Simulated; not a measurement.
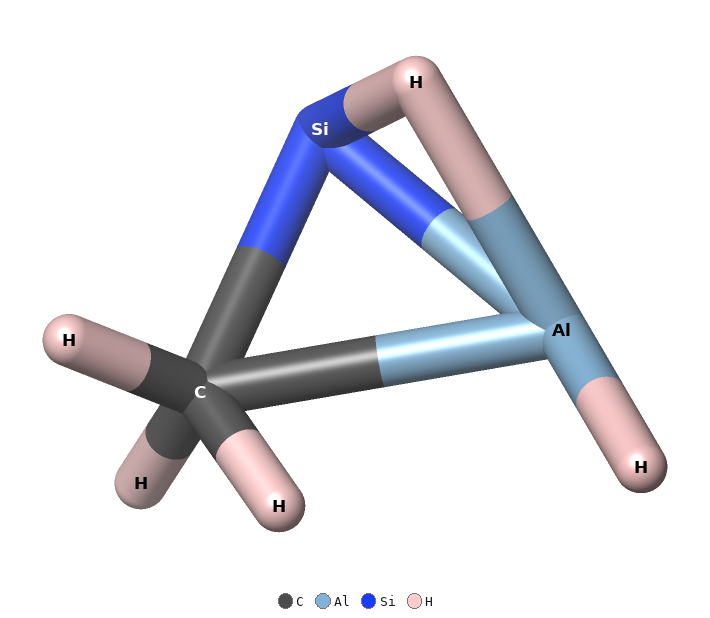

Computed geometry: PBE0-D4/def2-TZVP optimisation. No frequency run is at hand to confirm it as a minimum. Method: RKS PBE0-D4/def2-TZVP.

Predict the main results.

The species is CH₅AlSi.
- dipole moment: 1.84 D
- dispersion correction: −13.6 kJ/mol

Timing: the PBE0-D4/def2-TZVP run behind this (8 atoms in its input) took 19 s on 2 threads of Arm Neoverse V1. The host was shared, so the time is rough. The program was a development build.
